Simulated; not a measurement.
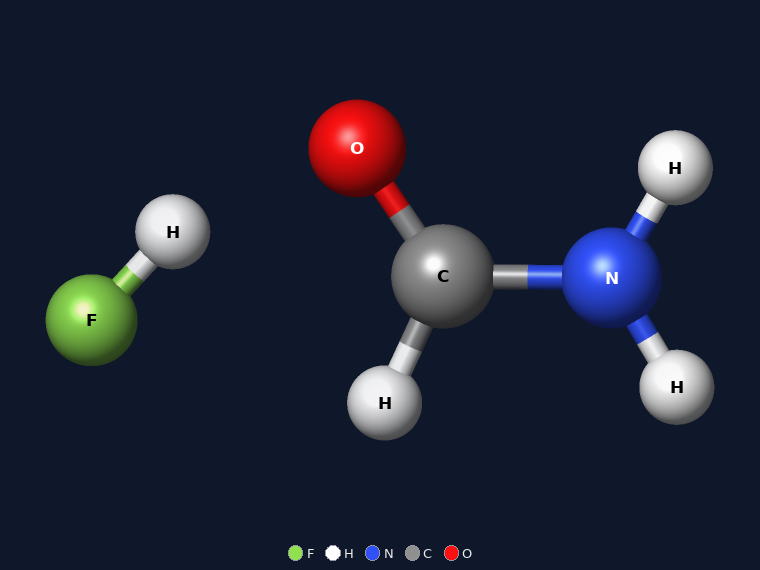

Computed geometry: PBE-D4/def2-SVP optimisation. No frequency run is at hand to confirm it as a minimum. Properties computed with RKS PBE-D4/def2-SVP.

Give the dipole moment at this level.

Answer. 5.75 D.

Estimate the dispersion correction.

Answer. −8.3 kJ/mol.

Timing: the run behind this (8 atoms in its input) took 8.5 s of wall time on 4 threads of Arm Neoverse V1. The host was shared with other jobs. The program was a development build.
